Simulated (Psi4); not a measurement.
# CH4As (SMILES C[AsH]): UCAM-B3LYP/6-31G(d) (spherical functions, sweep point 5)

What is the vertical ionisation energy of CH4As at UCAM-B3LYP/6-31G* (spherical functions, sweep point 5)? 

Program for the calculation: Psi4 1.11.

4 further runs of the same task are left out: 4 set aside as unsound or not needed.

## 1. Starting point

CH4As has 6 atoms, charge 0, and is taken as a doublet. As SMILES, `C[AsH]`. The coordinates come from a PBE0-D4/def2-TZVP relaxation.

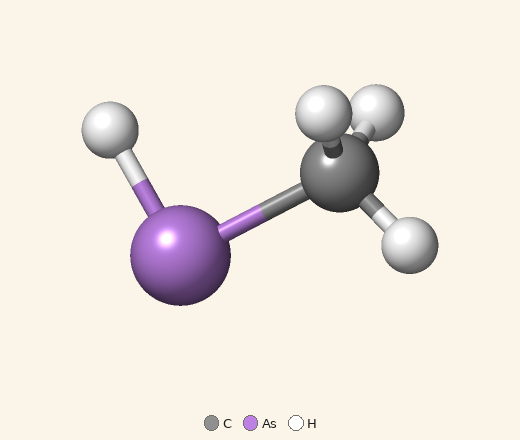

Viewed from a chosen angle; carbon grey, arsenic purple, hydrogen white.

## 2. A single-point energy at UCAM-B3LYP/6-31G(d) (spherical functions, sweep point 5)

File input.in:

```
memory 1600 MB

molecule {
  0 2
  C      0.022300    -0.363400    -0.429300
  As     0.319400     0.121300     1.453800
  H     -1.034100    -0.264500    -0.684500
  H      0.333200    -1.396000    -0.584800
  H      0.601600     0.288500    -1.085200
  H     -0.200200     1.550100     1.283800
  symmetry c1
}

set globals {
  basis                6-31G*
  reference            uks
  puream               true
  scf_type             pk
  dft_radial_points    75
  dft_spherical_points 302
  maxiter              150
}

energy_value, wavefunction = energy('cam-b3lyp', return_wfn=True)
```

On the command line:

```
$ psi4 -n 1 input.in input.out
```

input.out:

```text
[...]
  Running in c1 symmetry.
[...]
  Nuclear repulsion =   96.581979189143951
[...]
  Multiplicity = 2
[...]
  Nalpha       = 22
  Nbeta        = 21
[...]
    Number of basis functions: 54
[...]
   @UKS iter   1: -2275.10762329260160   -2.61289e+00   4.58604e-02 ADIIS/DIIS
[...]
   @UKS iter   9: -2276.15443048081488   -3.62093e-08   7.87386e-07 DIIS
[...]
   @S^2 Observed:                7.533033429E-01
[...]
    Orbital Energies [Eh]
    ---------------------
    Alpha Occupied:
       1A   -425.894297     2A    -53.911026     3A    -48.204790
       4A    -48.203178     5A    -48.202096     6A    -10.254612
       7A     -7.075070     8A     -5.135873     9A     -5.133051
      10A     -5.129006    11A     -1.705415    12A     -1.704729
      13A     -1.701500    14A     -1.701403    15A     -1.699185
      16A     -0.800658    17A     -0.654850    18A     -0.486385
      19A     -0.483564    20A     -0.398112    21A     -0.336203
      22A     -0.271291
    Alpha Virtual:
      23A      0.072966    24A      0.127106    25A      0.168305
[...]
  @UKS Final Energy: -2276.15443048081488
   => Energetics <=
    Nuclear Repulsion Energy =             96.5819791891439507
    One-Electron Energy =               -3359.5282178531811041
    Two-Electron Energy =                1056.6302846067467271
    DFT Exchange-Correlation Energy =     -69.8384764235244972
    Empirical Dispersion Energy =           0.0000000000000000
    VV10 Nonlocal Energy =                  0.0000000000000000
    Total Energy =                      -2276.1544304808148809
[...]
 Multipole Moments:
 ------------------------------------------------------------------------------------
     Multipole            Electronic (a.u.)      Nuclear  (a.u.)        Total (a.u.)
 ------------------------------------------------------------------------------------
 L = 1.  Multiply by 2.5417464519 to convert [e a0] to [Debye]
 Dipole X            :          1.6201176           -1.7437053           -0.1235877
 Dipole Y            :          0.6307015           -0.6030935            0.0276080
 Dipole Z            :          7.5068246           -7.9750900           -0.4682655
 Magnitude           :                                                    0.4850862
[...]
```

Wall time 15 s (1 thread of Intel Xeon at 2.50GHz (Skylake/Cascade Lake), shared host); peak memory 0.41 GiB.

## 3. The singlet cation at the same level

File ch4as.in:

```
memory 1.6 GB

molecule molecule1 {
  1 1
  C      0.022300    -0.363400    -0.429300
  As     0.319400     0.121300     1.453800
  H     -1.034100    -0.264500    -0.684500
  H      0.333200    -1.396000    -0.584800
  H      0.601600     0.288500    -1.085200
  H     -0.200200     1.550100     1.283800
  symmetry c1
}

set basis 6-31G*
set puream true
set scf_type pk
set dft_radial_points 75
set dft_spherical_points 302

e_tot, wfn = energy('cam-b3lyp', return_wfn=True)
```

On the command line:

```
$ psi4 ch4as.in ch4as.out -n 1
```

ch4as.out:

```text
[...]
  Running in c1 symmetry.
[...]
  Nuclear repulsion =   96.581979189143951
[...]
  Multiplicity = 1
[...]
  Nalpha       = 21
  Nbeta        = 21
[...]
    Number of basis functions: 54
[...]
   @RKS iter   1: -2274.96625920480892   -2.47153e+00   4.45781e-02 DIIS/ADIIS
[...]
   @RKS iter   8: -2275.83586725440273   -3.44576e-08   4.70687e-07 DIIS
[...]
    Orbital Energies [Eh]
    ---------------------
    Doubly Occupied:
       1A   -426.225651     2A    -54.240170     3A    -48.535989
       4A    -48.531143     5A    -48.530010     6A    -10.488701
       7A     -7.402421     8A     -5.471307     9A     -5.455652
      10A     -5.451432    11A     -2.038344    12A     -2.034651
      13A     -2.031314    14A     -2.020460    15A     -2.018709
      16A     -1.046812    17A     -0.911009    18A     -0.716769
      19A     -0.707249    20A     -0.652099    21A     -0.599345
[...]
  @RKS Final Energy: -2275.83586725440273
   => Energetics <=
    Nuclear Repulsion Energy =             96.5819791891439507
    One-Electron Energy =               -3346.5944313033096478
    Two-Electron Energy =                1043.8341955727082677
    DFT Exchange-Correlation Energy =     -69.6576107129453703
    Empirical Dispersion Energy =           0.0000000000000000
    VV10 Nonlocal Energy =                  0.0000000000000000
    Total Energy =                      -2275.8358672544027286
[...]
 Multipole Moments:
 ------------------------------------------------------------------------------------
     Multipole            Electronic (a.u.)      Nuclear  (a.u.)        Total (a.u.)
 ------------------------------------------------------------------------------------
 L = 1.  Multiply by 2.5417464519 to convert [e a0] to [Debye]
 Dipole X            :          1.5473307           -1.7437053           -0.1963746
 Dipole Y            :          0.7674019           -0.6030935            0.1643084
 Dipole Z            :          7.3969242           -7.9750900           -0.5781659
 Magnitude           :                                                    0.6323259
[...]
```

Run time: 11 s. Hardware: 1 thread of Intel Xeon at 2.50GHz (Skylake/Cascade Lake), shared host; peak memory 0.41 GiB.

## 4. Results

At UCAM-B3LYP/6-31G* (spherical functions, sweep point 5):

| quantity | value |
| --- | --- |
| doublet CH4As: total energy | -2276.15443 Eh |
| doublet CH4As: dipole moment | 1.23 D |
| doublet CH4As: HOMO energy (highest over α and β) | -7.38 eV |
| doublet CH4As: LUMO energy (lowest over α and β) | -1.50 eV |
| doublet CH4As: ⟨S²⟩ | 0.753 |
| singlet cation: total energy | -2275.83587 Eh |
| singlet cation: HOMO energy | -16.31 eV |
| singlet cation: LUMO energy | -9.92 eV |
| singlet cation: HOMO–LUMO gap | 6.39 eV |
| vertical ionisation energy (to the singlet cation) | 8.669 eV |

In words: The vertical ionisation energy comes to 8.67 eV (836 kJ/mol). Only the singlet of the ionised species was computed; a triplet could lie lower.
